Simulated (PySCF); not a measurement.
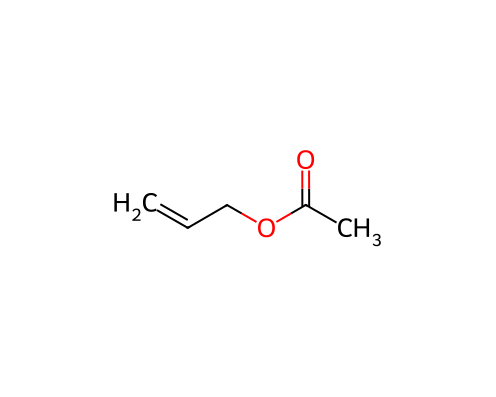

Source: calculation with PySCF.

Transcribe the drawing into SMILES.

C=CCOC(C)=O

Give the formula, hydrogens included.

C5H8O2.

An optimisation with PBE0-D3(BJ)/def2-TZVP gave a structure of which point group?

C1. Other conformers may differ.

Timing: the PBE0-D3(BJ)/def2-TZVP geometry optimisation behind this (15 atoms in its input) needed 4.7 min (wall time) on one thread of Arm Neoverse V2, with a peak memory of 1.3 GiB. The host was shared with other jobs.
